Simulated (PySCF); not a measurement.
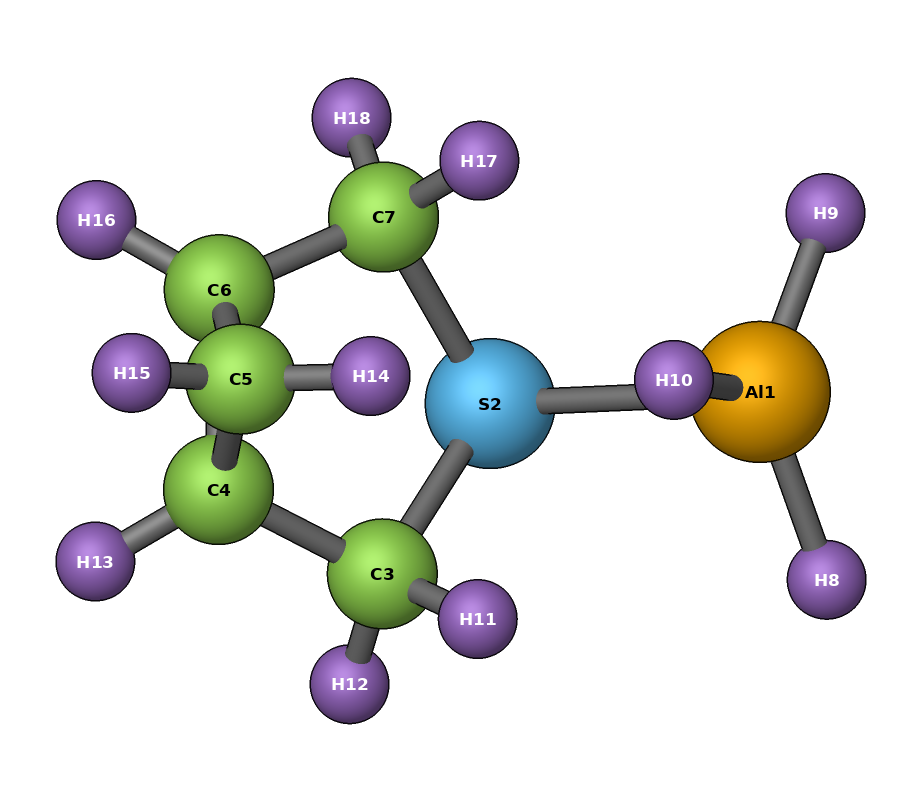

The computed structure is the end point of a GFN2-xTB optimisation. No frequency run is at hand to confirm it as a minimum. Properties computed with GIAO PBE0/pcSseg-1 NMR shielding, non-relativistic, gas phase (PySCF 2.14.0). Principal shieldings σ11 ≤ σ22 ≤ σ33, span Ω = σ33 − σ11, skew κ = 3(σiso − σ22)/Ω.

Give the shielding tensors of the S atoms.

```json
{"atom": "S2", "σ11": "−6.7", "σ22": "622.3", "σ33": "761.9", "σiso": "459.2", "Ω": "768.5", "κ": "−0.64"}
```

Shieldings and span in ppm.

The geometry is semi-empirical. Around Al such bond lengths and angles can be off by a tenth of an ångström or more and by several degrees, and values that hang on the shape move with them.

The PBE0/pcSseg-1 NMR shielding run behind this (18 atoms in its input) took 55 s of wall time on one thread of Arm Neoverse N1, with a peak memory of 0.85 GiB. The host was shared with other jobs, which can slow a run.
